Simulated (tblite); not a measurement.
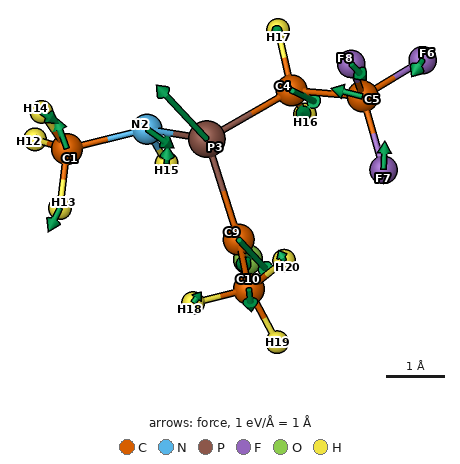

Starting geometry of C₅H₉F₃NOP with the computed forces as green arrows. Style: ball-and-stick. Shown at a tilt.

Level of theory: tblite, GFN2-xTB geometry optimisation, gas phase. 

> Is this structure relaxed? If not, where do the atoms go?

It isn't relaxed: the largest force vector, on the P atom, is 1.63 eV/Å. The final displacements have little in common with the starting forces (cosine between the two patterns 0.12). The largest move after the best rigid fit is that of an H atom, 0.45 Å. Largest moves by element: H 0.45 Å, F 0.29 Å, C 0.16 Å, O 0.14 Å, P 0.10 Å, N 0.10 Å. Near-neighbour distances that change, for instance: C–P 1.858 → 1.919 Å, C–P 1.859 → 1.881 Å, C–H 1.114 → 1.093 Å, N–P 1.712 → 1.694 Å. Bond angles that change, for instance: C–N–H 107.1° → 111.2°, C–P–C 98.3° → 94.2°, N–P–C 97.6° → 93.7°. Over 88 geometry steps the energy falls by 0.192 eV.
